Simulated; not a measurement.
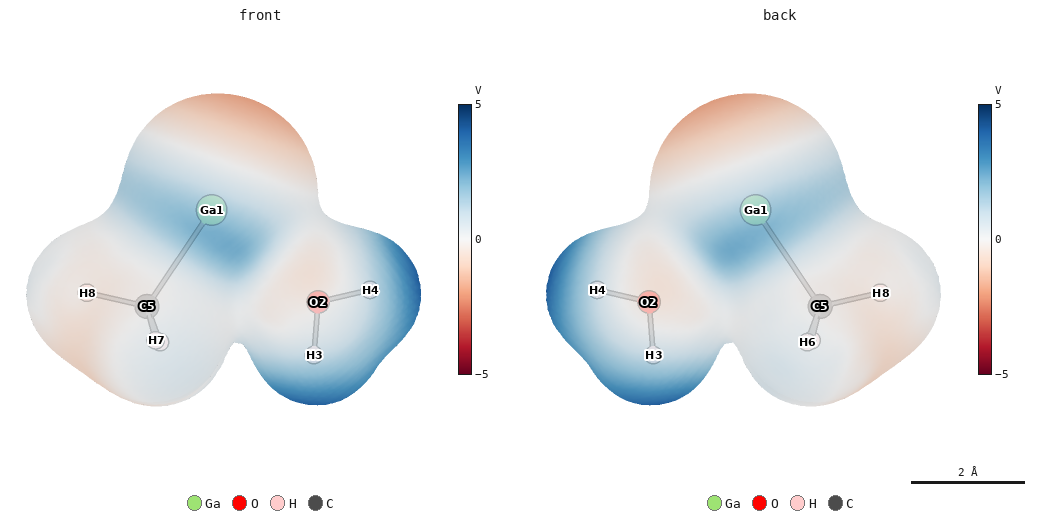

CH3Ga···H2O. The molecular electrostatic potential painted on the density surface at 0.004 e/bohr³, seen from the front and from behind; the colour scale runs from red (negative) to blue (positive).

Theory: RHF/def2-SVP.

Input

```
crystal:
  periodic: [false, false, false]
  atoms:
    - { symbol: Ga, position_ang: [0.228006, -0.444319, -1.349946] }
    - { symbol: O, position_ang: [0.917986, 0.259565, 1.466326] }
    - { symbol: H, position_ang: [0.855141, -0.366089, 2.173811] }
    - { symbol: H, position_ang: [1.703051, -0.001473, 0.961491] }
    - { symbol: C, position_ang: [-1.744058, 0.003058, -1.082441] }
    - { symbol: H, position_ang: [-2.26999, -0.814999, -0.575753] }
    - { symbol: H, position_ang: [-1.854336, 0.897819, -0.459865] }
    - { symbol: H, position_ang: [-2.252201, 0.185039, -2.035922] }
basis:
  gaussian: { orbitals: def2-SVP }
hamiltonian:
  xc: hf
relax:
  f_tol: 0.03
  max_steps: 50
output:
  orbitals: {}
```

Command:

```sh
dft run input.yaml --threads 1 --pin off --max-ram 2048MiB --backend cpu --events-out ev --progress --plain --runs-dir out
```

The fields are those of the run's last geometry, not of the input's.

> Describe the electrostatic potential map.

The most negative region (about −1.9 V) lies over O2, the most positive (about +4.0 V) over H3 and H4. O2 is a likely acceptor of a hydrogen bond.

Cost: the run behind this (8 atoms in its input) took 38 s on one thread of Arm Neoverse V1, with a peak memory of 0.16 GiB. The host was shared with other jobs. The program was a development build.
